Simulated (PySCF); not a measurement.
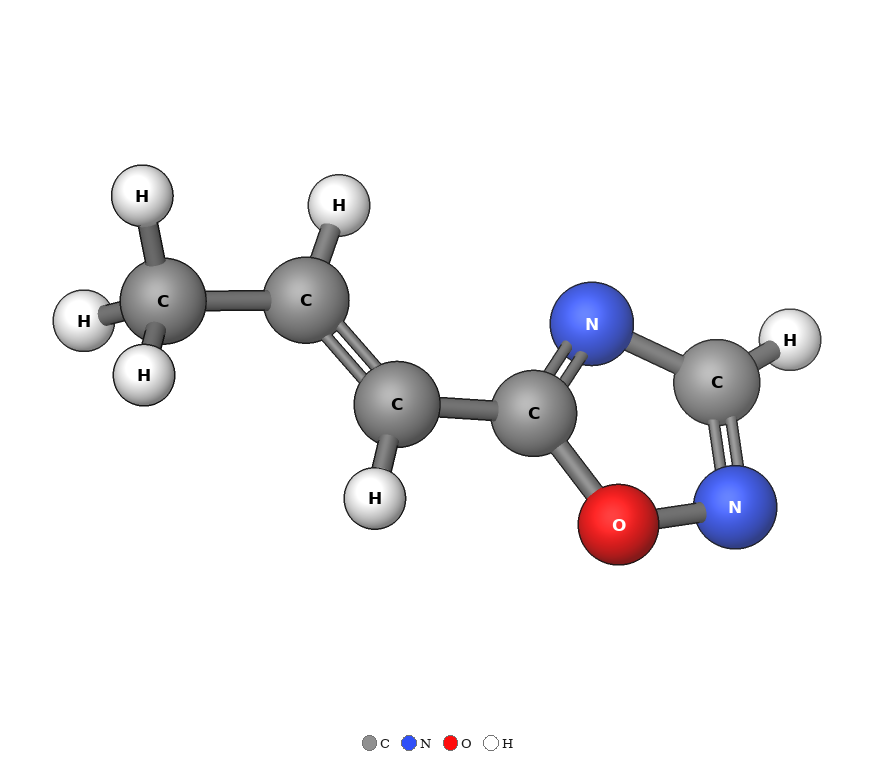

Geometry: a frame of a GFN2-xTB molecular-dynamics simulation, not a minimum. Method: PBE0/pcSseg-1, gas phase (PySCF 2.14.0).

What does the calculation give?

The species is C₅H₆N₂O (`C/C=C/c1ncno1`).
- dipole moment: 3.16 D
- HOMO energy (Kohn–Sham orbital): −7.22 eV
- LUMO energy (Kohn–Sham orbital): −1.76 eV
- HOMO–LUMO gap: 5.46 eV

Cost: the PBE0/pcSseg-1 NMR shielding run behind this (14 atoms in its input) needed 47 s of wall time on one thread (processor not recorded).
